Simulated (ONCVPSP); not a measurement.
# Pseudopotential generation for bromine: ONCV, LDA (Perdew-Wang 92)

Do these settings give a usable potential? It is generated, then checked for transferability, scattering, ghosts and hardness.

Program: ONCVPSP 4.0.1. Reference atom: LDA (Perdew-Wang 92), scalar-relativistic, spherical and spin-unpolarised. All values are calculated.

## (1) Settings

Typed settings, in words:

- element: bromine (Br, Z = 35)
- type: optimised norm-conserving Vanderbilt (ONCV)
- frozen core: [Ar]
- valence charge: 17
- reference configuration: 3d10 4s2 4p3.5 (charge +1.5)
- partial waves: 4s: rc 1.10 bohr, ncon 3, nbas 7, qcut 6.4 1/bohr, 2 projectors, debl 2.5 Ha; 4p: rc 1.70 bohr, ncon 5, nbas 9, qcut 4.7 1/bohr, 2 projectors, debl 1 Ha; 3d: rc 0.65 bohr, ncon 4, nbas 9, qcut 25.6 1/bohr, 1 projector
- local potential: polynomial inside 0.60 bohr (lpopt 5, dvloc0 6 Ha)
- core correction: not asked for

An earlier all-electron run gives the scale for the radii.

All-electron outer shells of the reference configuration (LDA (PZ), scalar-relativistic, ld1.x):

```
shell  level (eV)  outermost node (bohr)  outermost maximum (bohr)
   3s     -254.68                   0.23                      0.48
   3p     -190.69                   0.21                      0.48
   3d      -84.45                      –                      0.43
   4s      -36.20                   0.67                      1.39
   4p      -22.91                   0.70                      1.60
```

## (2) The generation run

Br.dat reads:

```
# ATOM AND REFERENCE CONFIGURATION
# atsym  z   nc   nv     iexc    psfile
  Br 35.00    5    3  -001012      upf
#
#   n    l    f
    1    0    2.00
    2    0    2.00
    2    1    6.00
    3    0    2.00
    3    1    6.00
    3    2   10.00
    4    0    2.00
    4    1    3.50
#
# PSEUDOPOTENTIAL AND OPTIMIZATION
# lmax
    2
#
#   l,   rc,      ep,       ncon, nbas, qcut
    0    1.10    0.00    3    7    6.40
    1    1.70    0.00    5    9    4.70
    2    0.65    0.00    4    9   25.60
#
# LOCAL POTENTIAL
# lloc, lpopt,  rc(5),   dvloc0
    4    5    0.60    6.00
#
# VANDERBILT-KLEINMAN-BYLANDER PROJECTORs
# l, nproj, debl
    0    2    2.50
    1    2    1.00
    2    1    2.50
#
# MODEL CORE CHARGE
# icmod, fcfact, rcfact
    0    0.00    0.00
#
# LOG DERIVATIVE ANALYSIS
# epsh1, epsh2, depsh
   -5.00    5.00    0.04
#
# OUTPUT GRID
# rlmax, drl
    6.00    0.01
#
# TEST CONFIGURATIONS
# ncnf
    4
# nvcnf
#   n    l    f
    3
    3    2   10.00
    4    0    2.00
    4    1    5.00
#
    3
    3    2   10.00
    4    0    2.00
    4    1    4.00
#
    3
    3    2   10.00
    4    0    2.00
    4    1    3.00
#
    3
    3    2   10.00
    4    0    1.00
    4    1    6.00
#
```

The run is started by

```bash
$ oncvpsp.x < Br.dat > Br.out
```

Output in Br.out (without the consistency checks and plot data):

```text
ONCVPSP  (Optimized Norm-Conservinng Vanderbilt PSeudopotential)
scalar-relativistic version 4.0.1

#   n    l    f        energy (Ha)
    1    0    2.00    -4.8926969E+02
    2    0    2.00    -6.4243226E+01
    2    1    6.00    -5.6795319E+01
    3    0    2.00    -9.3594573E+00
    3    1    6.00    -7.0077896E+00
    3    2   10.00    -3.1034745E+00
    4    0    2.00    -1.3302745E+00
    4    1    3.50    -8.4163151E-01

Reference configufation results
  iterations    21
  all-electron total energy (Ha)   -2.60227677D+03

Begin loop to  construct optimized pseudo wave functions
and semi-local pseudopoentials for all angular momenta

   Wellstate for l =  0  n =  6
     eigenvalue =   1.1697
     asymptotic potential =   1.6697
     half-point radius =  3.5892

Calculating optimized projector #   1

 for l=   0

    Fraction of norm inside rc  0.162343
    Optimizing pswf for qcut=   6.39 a_B^-1,  ecut=  20.43 Ha
    Residual kinetic energy error=  5.70D-03 Ha

    Energy error per electron        Cutoff
         Ha          eV             Ha
         0.01000     0.27211       13.85
         0.00100     0.02721       97.01
         0.00010     0.00272      137.01
         0.00001     0.00027      244.85

Calculating optimized projector #   2

 for l=   0

    Fraction of norm inside rc  0.038952
    Optimizing pswf for qcut=   6.39 a_B^-1,  ecut=  20.43 Ha
    Residual kinetic energy error=  4.94D-04 Ha

    Energy error per electron        Cutoff
         Ha          eV             Ha
         0.01000     0.27211       10.51
         0.00100     0.02721       15.15
         0.00010     0.00272      164.97
         0.00001     0.00027      200.34

   Wellstate for l =  1  n =  5
     eigenvalue =   0.1584
     asymptotic potential =   0.6584
     half-point radius =  3.6584

Calculating optimized projector #   1

 for l=   1

    Fraction of norm inside rc  0.434370
    Optimizing pswf for qcut=   4.70 a_B^-1,  ecut=  11.03 Ha
    Residual kinetic energy error=  1.99D-03 Ha

    Energy error per electron        Cutoff
         Ha          eV             Ha
         0.01000     0.27211        4.24
         0.00100     0.02721       14.09
         0.00010     0.00272       72.55
         0.00001     0.00027       88.47

Calculating optimized projector #   2

 for l=   1

    Fraction of norm inside rc  0.139179
    Optimizing pswf for qcut=   4.70 a_B^-1,  ecut=  11.03 Ha
    Residual kinetic energy error=  1.44D-03 Ha

    Energy error per electron        Cutoff
         Ha          eV             Ha
         0.01000     0.27211        4.08
         0.00100     0.02721       12.03
         0.00010     0.00272       67.17
         0.00001     0.00027      112.80

Calculating optimized projector #   1

 for l=   2

    Fraction of norm inside rc  0.657879
    Optimizing pswf for qcut=  25.57 a_B^-1,  ecut= 327.01 Ha
    Residual kinetic energy error=  7.74D-07 Ha

    Energy error per electron        Cutoff
         Ha          eV             Ha
         0.01000     0.27211      209.36
         0.00100     0.02721      246.98
         0.00010     0.00272      278.22
         0.00001     0.00027      301.81

Construct Vanderbilt / Kleinmman-Bylander projectors

B matrix Hermiticity error, ll=   0
   1   2   -1.5634E-04

  Orthonormal projector coefficients  2.5598E+01  1.1181E+01

B matrix Hermiticity error, ll=   1
   1   2    6.7792E-05

  Orthonormal projector coefficients  1.1313E+01  2.4217E+00

Pseudoatom total energy -151.483463

Diagnostic tests using Vanderbilt-Kleinman-Bylander pseudopotentials
  1 or more projectors used as specified by nproj input data

   l    rcore       rmatch      e in        delta e   norm test  slope test

   0   1.1007880   1.1342103  -1.3302745  -0.0001140   0.9999754   1.0002854
run_diag: lschvkbbe ERROR   2   1   0  60  1.16972552E+00  1.00275297E+00
   0   1.1007880   1.1342103   1.1697255  -0.1669726   0.0206612   0.0253588

   1   1.7035555   1.7552791  -0.8416315  -0.0000028   1.0000431   1.0000664
   1   1.7035555   1.7552791   0.1583685   0.0000001   1.0002076   1.0002076

   2   0.6502515   0.6699946  -3.1034745  -0.0000365   1.0000023   1.0000558

 Testing for bound ghosts
   n   l    E NL Schr. Eq   E Basis Diag.   E Cutoff

       0                       -8.028174    213.76  WARNING - GHOST(-)
   1   0       -1.330388       -1.295094    213.76

   2   1       -0.841634       -0.839120    135.71

   3   2       -3.103511       -3.088860    814.26

 Testing for highly-localized positive-energy ghosts
       l    <radius>/rc     E Basis Diag.   E Cutoff

       0        0.937586       26.794754    213.76  WARNING - GHOST(+)

       1        0.626946        1.263534    135.71  WARNING - GHOST(+)

Test configuration 0

   n   l     f        eae           eps        diff
   1   0  2.0000 -489.26969304
   2   0  2.0000  -64.24322560
   2   1  6.0000  -56.79531872
   3   0  2.0000   -9.35945727
   3   1  6.0000   -7.00778959
   3   2 10.0000   -3.10347452   -3.10351099   -3.65D-05
   4   0  2.0000   -1.33027448   -1.33038847   -1.14D-04
   4   1  3.5000   -0.84163151   -0.84163434   -2.83D-06

    Total energies and differences
      AE_ref= -2.60227677D+03  AE_tst= -2.60227677D+03  dif=  0.00D+00
      PS_ref= -1.51483463D+02  PS_tst= -1.51483463D+02  dif= -2.84D-14
      PSP excitation error=  2.84D-14

Test configuration 1

   n   l     f        eae           eps        diff
   1   0  2.0000 -488.61623129
   2   0  2.0000  -63.59622155
   2   1  6.0000  -56.14741622
   3   0  2.0000   -8.71669569
   3   1  6.0000   -6.36523848
   3   2 10.0000   -2.46213337   -2.46660768   -4.47D-03
   4   0  2.0000   -0.74674844   -0.74700216   -2.54D-04
   4   1  5.0000   -0.29408599   -0.29414275   -5.68D-05

    Total energies and differences
      AE_ref= -2.60227677D+03  AE_tst= -2.60311556D+03  dif= -8.39D-01
      PS_ref= -1.51483463D+02  PS_tst= -1.52322492D+02  dif= -8.39D-01
      PSP excitation error=  2.31D-04

Test configuration 2

   n   l     f        eae           eps        diff
   1   0  2.0000 -489.03448699
   2   0  2.0000  -64.01094848
   2   1  6.0000  -56.56263978
   3   0  2.0000   -9.12914438
   3   1  6.0000   -6.77757650
   3   2 10.0000   -2.87380295   -2.87578051   -1.98D-03
   4   0  2.0000   -1.12422470   -1.12442857   -2.04D-04
   4   1  4.0000   -0.64797327   -0.64802930   -5.60D-05

    Total energies and differences
      AE_ref= -2.60227677D+03  AE_tst= -2.60264869D+03  dif= -3.72D-01
      PS_ref= -1.51483463D+02  PS_tst= -1.51855464D+02  dif= -3.72D-01
      PSP excitation error=  8.17D-05

Test configuration 3

   n   l     f        eae           eps        diff
   1   0  2.0000 -489.52047698
   2   0  2.0000  -64.49022595
   2   1  6.0000  -57.04283281
   3   0  2.0000   -9.60387381
   3   1  6.0000   -7.25207254
   3   2 10.0000   -3.34706733   -3.34466585    2.40D-03
   4   0  2.0000   -1.54601324   -1.54597280    4.04D-05
   4   1  3.0000   -1.04476420   -1.04465823    1.06D-04

    Total energies and differences
      AE_ref= -2.60227677D+03  AE_tst= -2.60180562D+03  dif=  4.71D-01
      PS_ref= -1.51483463D+02  PS_tst= -1.51012261D+02  dif=  4.71D-01
      PSP excitation error= -5.82D-05

Test configuration 4

   n   l     f        eae           eps        diff
   1   0  2.0000 -488.67393870
   2   0  2.0000  -63.65312393
   2   1  6.0000  -56.20388850
   3   0  2.0000   -8.77398462
   3   1  6.0000   -6.42219464
   3   2 10.0000   -2.51811388   -2.52420149   -6.09D-03
   4   0  1.0000   -0.77602654   -0.77628785   -2.61D-04
   4   1  6.0000   -0.31578862   -0.31580817   -1.95D-05

    Total energies and differences
      AE_ref= -2.60227677D+03  AE_tst= -2.60265909D+03  dif= -3.82D-01
      PS_ref= -1.51483463D+02  PS_tst= -1.51865777D+02  dif= -3.82D-01
      PSP excitation error= -1.28D-05
```

It took 2.9 s on 1 thread of Intel Xeon Platinum 8488C, shared host.

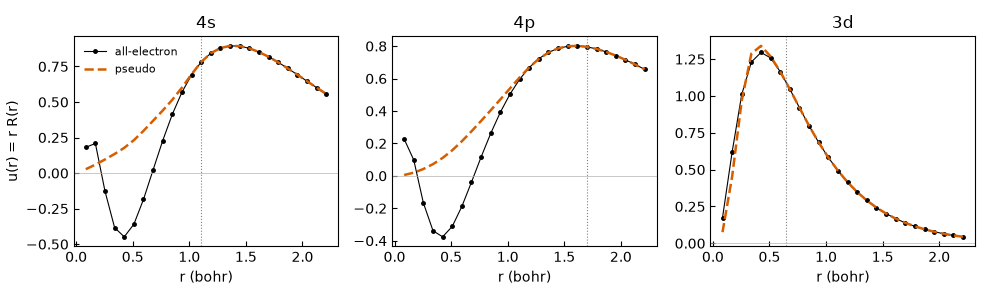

All-electron and pseudo partial waves (4s, 4p, 3d), with the matching radii dotted. The curves join 26 sampled radii, too few to resolve the innermost nodes.

## (3) Transferability, from the output's test configurations

The tests as a table, with energies relative to 3d10 4s2 4p3.5.

| valence configuration | charge | ΔE all-electron (eV) | error AE − PS (meV) |
| --- | --- | --- | --- |
| 3d10 4s2 4p5 | 0 | -22.825 | +6.3 |
| 3d10 4s2 4p4 | +1 | -10.120 | +2.2 |
| 3d10 4s2 4p3 | +2 | 12.820 | -1.6 |
| 3d10 4s1 4p6 | 0 | -10.404 | -0.3 |

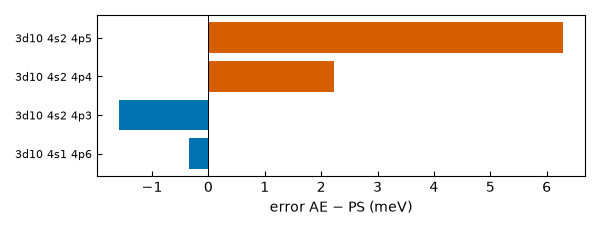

Error of the potential in each test configuration.

## (4) Does it scatter like the atom?

Taken from the files of the generation run. The phase is arctan(r·R′/R) of the radial function R, unwrapped, with energies in Ha. A pole is an energy at which the radial function vanishes at the test radius. The pseudo phase is shifted by a multiple of π to meet the all-electron one at the reference energy. Levels narrower than the energy grid can be missing from the poles. The last column is the largest difference on the grid between −0.5 and +0.5 Ha.

```tsv
channel	radius (bohr)	reference (Ha)	poles AE	poles PS	window around the reference with phases within 0.05 rad (Ha)	largest difference near zero (rad)
s	1.11	-1.33	none	none	the whole range	0.000
p	1.72	-0.84	1.35	1.20, 1.41	below 1.2	0.000
d	0.66	-3.10	2.75	2.96	the whole range	0.004
```

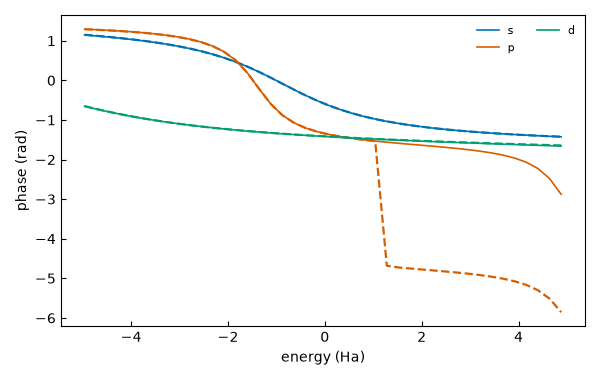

Phases by channel: all-electron solid, pseudo dashed.

## (5) Convergence and ghost test

Read off the output, the cutoffs (Ha) at which the residual kinetic energy of the hardest occupied pseudo-wave falls to 1 and 0.1 mHa per electron: 247 Ha and 278 Ha.

The program's own ghost test: GHOST(-) flagged for s at -218.5 eV; GHOST(+) flagged for s at 729.1 eV, p at 34.4 eV.

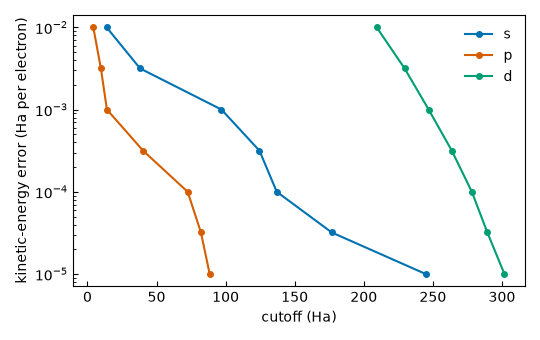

Convergence profile of the first projector's wave in each channel.

## (6) Outcome

| quantity | value |
| --- | --- |
| cutoffs for 1 and 0.1 mHa per electron, occupied waves | 247 Ha and 278 Ha |
| bound ghosts | s at -218.46 eV |
| GHOST(+) flags | s at 729 eV, p at 34 eV |
| largest test error (AE − PS) | +6.3 meV, for 3d10 4s2 4p5 |
| largest phase difference near zero energy, channels read | 0.004 rad |

**Reading.** A bound ghost (s) makes it unfit for use: electrons can fall into a state that the atom doesn't have. By total energies transferability is good: the largest error is 6.3 meV on 22.8 eV, for 3d10 4s2 4p5. Atomic tests can pass in spite of a ghost, since they solve only for the levels asked. The potential is very hard: the looser tolerance needs 247 Ha. At the looser tolerance the 3d wave is the slowest; 4s needs 97 Ha. Near zero energy the phases of the channels with partial waves agree within 0.004 rad. The program also flags highly localised states, GHOST(+) (s, p). All of this concerns the isolated atom, not yet a solid.
